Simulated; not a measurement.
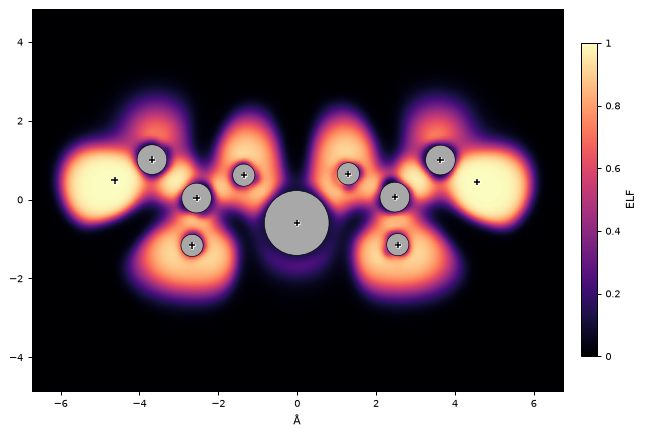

The electron localisation function on a plane through atoms (crosses mark nuclei in the plane; grey discs cover the cores).

Level of theory: RKS PBE0-D4/def2-TZVPP.

Candidates:
A. C₆H₁₀GeO₆ (SMILES CC(=O)[O][GeH]([O]C(C)=O)[O]C(C)=O)
B. C₆H₁₆F₂N₂Sn (SMILES CC[N](C)[Sn]([F])([F])[N](C)CC)
C. C₆H₁₅F₃InP (SMILES CC[P+](CC)(CC)[In-]([F])([F])[F])

> Which system is this?

Candidate A: C₆H₁₀GeO₆ on the plane of atoms C11, C12 and H22, which holds C, O, Ge and H. C–O (1.21 Å): the ELF peaks at about 0.85 between the atoms: a multiple bond. C–C (1.49 Å): the ELF peaks at about 0.95 between the atoms: a covalent bond.

Timing: 3 timed runs behind this (PBE0-D4/def2-TZVPP single point) needed 2.4 to 3.3 s of wall time each, on one NVIDIA H100 GPU, with 11 threads of AMD EPYC 7R13. Shared hosts; development build.
